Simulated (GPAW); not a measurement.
## Mn pairs in Ge: coupling against concentration with U = 4 eV on Mn d

A nearest pair of Mn atoms sits in cells of Ge of growing size. How does dilution change its coupling?

Main program and level: GPAW 26.7.0; PBE with U = 4 eV on Mn d; plane waves with GPAW's PAW setups, scalar-relativistic.

## Step 1: The structure

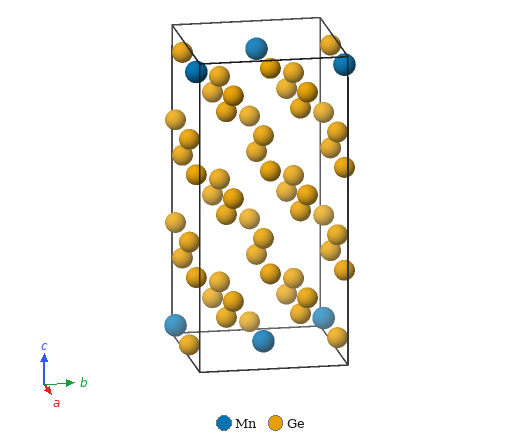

The starting structure, seen slightly off an axis (manganese blue, germanium orange). This picture shows the conventional cell, with its axes. Some periodic images of atoms are drawn too.

This is the first member shown.

## Step 2: The first member

This run shows input and output; the others differ as the table says.

order1.py

```python
import json
import numpy as np
from ase import Atoms
from ase.parallel import paropen, parprint
from gpaw import GPAW

atoms = Atoms(['Mn', 'Mn', 'Ge', 'Ge', 'Ge', 'Ge', 'Ge', 'Ge', 'Ge', 'Ge', 'Ge', 'Ge', 'Ge', 'Ge', 'Ge', 'Ge', 'Ge', 'Ge', 'Ge', 'Ge', 'Ge', 'Ge', 'Ge', 'Ge'],
    cell=[[16.974, 0.0, 0.0],
         [0.0, 5.658, 0.0],
         [0.0, 0.0, 5.658]],
    scaled_positions=[[0.0, 0.0, 0.0],
         [0.083333, 0.25, 0.25],
         [0.0, 0.5, 0.5],
         [0.083333, 0.75, 0.75],
         [0.166667, 0.0, 0.5],
         [0.25, 0.25, 0.75],
         [0.166667, 0.5, 0.0],
         [0.25, 0.75, 0.25],
         [0.333333, 0.0, 0.0],
         [0.416667, 0.25, 0.25],
         [0.333333, 0.5, 0.5],
         [0.416667, 0.75, 0.75],
         [0.5, 0.0, 0.5],
         [0.583333, 0.25, 0.75],
         [0.5, 0.5, 0.0],
         [0.583333, 0.75, 0.25],
         [0.666667, 0.0, 0.0],
         [0.75, 0.25, 0.25],
         [0.666667, 0.5, 0.5],
         [0.75, 0.75, 0.75],
         [0.833333, 0.0, 0.5],
         [0.916667, 0.25, 0.75],
         [0.833333, 0.5, 0.0],
         [0.916667, 0.75, 0.25]],
    pbc=True,
    magmoms=[4.5, 4.5, 0.0, 0.0, 0.0, 0.0, 0.0, 0.0, 0.0, 0.0, 0.0, 0.0, 0.0, 0.0, 0.0, 0.0, 0.0, 0.0, 0.0, 0.0, 0.0, 0.0, 0.0, 0.0])
atoms.calc = GPAW(mode={'name': 'pw', 'ecut': 450},
    xc='PBE',
    kpts={'size': (2, 5, 5), 'gamma': True},
    occupations={'name': 'fermi-dirac', 'width': 0.05},
    convergence={'density': 1e-05, 'energy': 1e-05},
    maxiter=200,
    mixer={'name': 'pulay', 'beta': 0.05, 'nmaxold': 6, 'weight': 50},
    setups={'Mn': ':d,4.0'},
    symmetry={'tolerance': 1e-4},
    txt='order1.txt')
e = atoms.get_potential_energy(force_consistent=True)
res = {'free_energy': e, 'energy_sigma0': atoms.get_potential_energy(), 'fermi_energy': atoms.calc.get_fermi_level()}
res['moments'] = atoms.get_magnetic_moments().tolist()
res['total'] = atoms.get_magnetic_moment()
parprint('site moments (muB):', np.round(res['moments'], 3))
parprint(f"total moment: {res['total']:.3f} muB")
parprint(f'free energy: {e:.6f} eV')
atoms.calc.write('order1.gpw')
with paropen('results.json', 'w') as f:
    json.dump(res, f)
```

Launch:

```bash
$ OMP_NUM_THREADS=1 mpirun -n 4 gpaw python order1.py > order1.log
```

Numbers of over 12 decimals in the logs are rounded to 6 here.

The program printed:

```text
site moments (muB): [ 4.269e+00  4.269e+00 -4.400e-02 -4.400e-02 -5.100e-02 -1.000e-03
 -5.100e-02 -1.000e-03 -1.100e-02 -2.000e-03 -5.000e-03 -1.000e-03
 -3.000e-03 -3.000e-03 -3.000e-03 -3.000e-03 -2.000e-03 -1.100e-02
 -1.000e-03 -5.000e-03 -1.000e-03 -5.100e-02 -1.000e-03 -5.100e-02]
total moment: 8.460 muB
free energy: -111.682257 eV

--- order1.txt ---
Input parameters:
  mode=PW(ecut=450),
  convergence={'density': 1e-05, 'energy': 1e-05},
  kpts=MonkhorstPack(size=(2, 5, 5), gamma=True),
  maxiter=200,
  mixer=Pulay(name='pulay', nmaxold=6, beta=0.05, weight=50, sigma=0.015, g_ss=None),
  occupations=Occupations(name='fermi-dirac', width=0.05),
  setups={'Mn': ':d,4.0'},
  symmetry=Symmetry(tolerance=0.0001),
  xc=XC(name='PBE')

Diagonalizing LCAO Hamiltonian
Converting LCAO to pw mode
    .-----------------------------------------.
   /|                                         |
  / |  Ge            Ge            Ge         |
 *  |                                         |
 |  |       Ge            Ge            Ge    |
 | Ge           Ge             Ge             |
 |  |   Ge    Ge      Ge    Ge      Ge    Ge  |
 |  .-----------------------------------------.
 | / Mn   Ge       Ge  Ge        Ge  Ge      /
 |/                                         /
 Mn------------Ge------------Ge------------*

Atoms  # Å, Bohr magnetons
|    | symbol |         x |        y |        z |    initial magnetic moments |
|----|--------|-----------|----------|----------|-----------------------------|
|  0 |     Mn |  0.000000 | 0.000000 | 0.000000 | ( 0.0000,  0.0000,  4.5000) |
[...]
Zero:              0.295375
  External:          0.000000
  Xc:             -152.567339
  Entropy:          -0.035187
  Spinorbit:         0.000000
  ----------------------------
  Free energy:    -111.682257
  Extrapolated:   -111.664663

dipole moment: (-94.140788, -105.152593, -105.152593)  # |e|*Ang

Total magnetic moment: (0.000000, 0.000000, 8.459552)

Local magnetic moments
|        x |        y |         z |
|----------|----------|-----------|
| 0.000000 | 0.000000 |  4.269227 |  # Mn   0
| 0.000000 | 0.000000 |  4.269232 |  # Mn   1
| 0.000000 | 0.000000 | -0.043743 |  # Ge   2
| 0.000000 | 0.000000 | -0.043744 |  # Ge   3
| 0.000000 | 0.000000 | -0.051279 |  # Ge   4
[...]
| 0.000000 | 0.000000 | -0.000566 |  # Ge  20
| 0.000000 | 0.000000 | -0.051279 |  # Ge  21
| 0.000000 | 0.000000 | -0.000566 |  # Ge  22
| 0.000000 | 0.000000 | -0.051279 |  # Ge  23

Fermi level: 5.437
Eigenvalues  # (at kpt = [0.000, 0.000, 0.000])
| band index |      eig [eV] | occ [0-1] |      eig [eV] | occ [0-1] |
|------------|---------------|-----------|---------------|-----------|
|          0 |       -76.452 |     1.000 |       -71.727 |     1.000 |
|        ... |               |           |               |           |
|         50 |         2.976 |     1.000 |         4.631 |     1.000 |
|         51 |         3.018 |     1.000 |         5.118 |     0.998 |
|         52 |         3.307 |     1.000 |         5.304 |     0.935 |
|         53 |         3.391 |     1.000 |         5.521 |     0.157 |
[...]
|         63 |         6.459 |     0.000 |         6.958 |     0.000 |
|         64 |         6.492 |     0.000 |         7.097 |     0.000 |
|         65 |         6.518 |     0.000 |         7.182 |     0.000 |
|        ... |               |           |               |           |
|         80 |         8.592 |     0.000 |         9.094 |     0.000 |

No gap
No difference between direct/indirect transitions


[key lines of the parts left out:]
Converged in 30 steps
```

The job ended after 9.2 min (4 MPI ranks of Arm Neoverse V1, shared host; peak memory 2 GiB).

After 30 cycles the largest moment stands at 4.27 μB.

## Step 3: The series

The mesh follows the cell. Each member is run with parallel and with opposed moments. For E = −J e1·e2 with unit vectors, counted once a pair, J = (E_opposed − E_parallel) / 2n, n being the images of the partner at that distance, since the cell repeats. Farther images are folded into J, and in so small a cell they can weigh as much as the nearest, so J is an effective number of this cell and no pair coupling.

```tsv
share of the sites	atoms, n	parallel (eV)	opposed (eV)	opposed less parallel (meV)	J (meV)	mean moment, parallel (μB)	mean moment, opposed (μB)	net moment, parallel (μB a cell)
0.083	24, 1	-111.6823	-112.0957	-413.47	-206.74	4.27	4.20	8.46
0.125	16, 1	-75.6566	-76.0791	-422.55	-211.28	4.27	4.19	8.49
0.250	8, 1	-39.6704	-40.2321	-561.66	-280.83	4.29	4.20	8.81
```

```
share of the sites 0.125: J = -422.55 / (2 × 1) = -211.28 meV
```

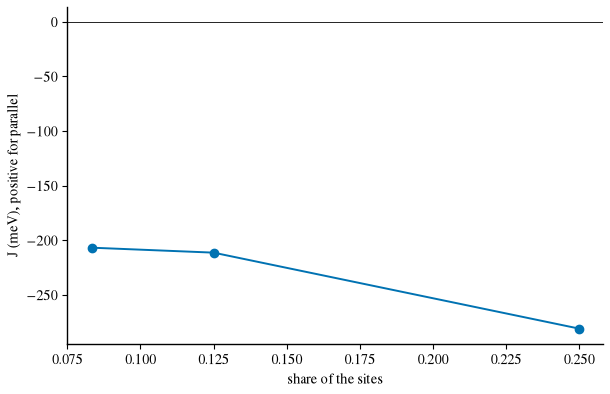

Coupling along the series.

## Step 4: Summary of results

```json
{"strongest coupling": "-280.83 meV at share of the sites 0.250", "parallel lower at": "no member", "opposed lower at": "0.083, 0.125, 0.250"}
```

Opposed moments are lower wherever the coupling is resolved; it is strongest at share of the sites 0.250, -280.83 meV, and stands at -280.83 meV for the last member. Differences under about 1 meV are not resolved, and mesh and smearing were not tested in this series. The atoms were not relaxed, which can shift moments and couplings. The cells are small and neutral, with no compensating defects, so carriers and concentrations exceed those of most samples. Trends hold for the rows shown; the series may have further members. Spin–orbit coupling is left out.

[Logs and program files are shortened in this print: banners, set-up blocks, solver, clock and traceback lines can be left out without a mark of their own.]

[Logs are printed without paths, hosts, clocks, repeated set-up lines and the standing remarks that a program may print on its own settings, such as how far it seeks lower states.]

[Hosts, paths, dates, database ids (printed as entryN), source tags and the programs' standing remarks are cut or masked in the printed files.]

[Where a cell is said to come from a database of computed structures, the database is the Materials Project.]
